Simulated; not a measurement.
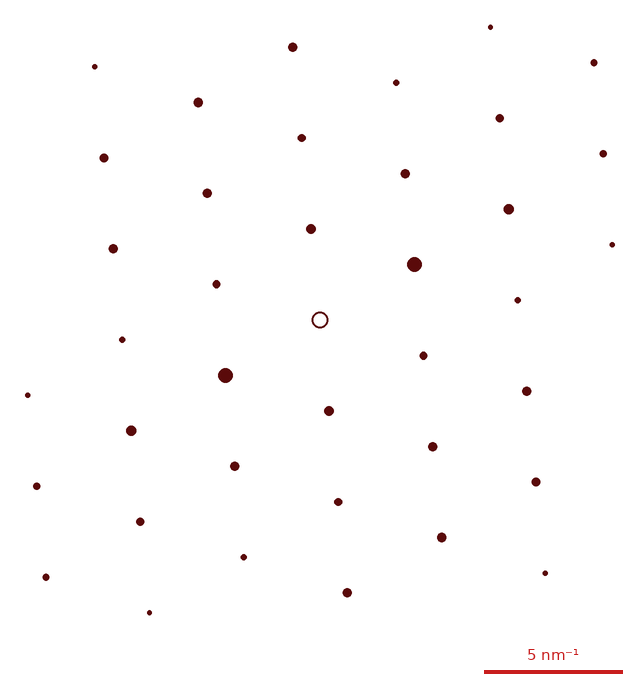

Computed electron diffraction pattern, 100 kV, single scattering only, B = 0.3 Å².

Read the repeat vectors of the pattern off the scale bar.

Answer. The spots form a centred rectangular net whose two shortest vectors correspond to d = 3.02 Å and 2.52 Å, 65.3° apart.

What is the point symmetry of the pattern, intensities included?

Answer. 2.

Which crystal and zone produced it?

Answer. This cannot be fixed from one zone alone; the pattern is [101] of PtSeO, space group P3m1 (No. 156), a = 3.482 Å, c = 4.587 Å (hexagonal axes). The net vectors are 0 1 0 and 1 0 -1. Structure: coordinates from a relaxation with DFT PBE, scalar-relativistic, plane waves, PAW; the starting structure was generated, so it need not be a known form of this composition.

Time and hardware: the PBE cell relaxation behind this (3 atoms in its input) needed 60 s (wall time) on one thread (processor not recorded). The program was a development build.
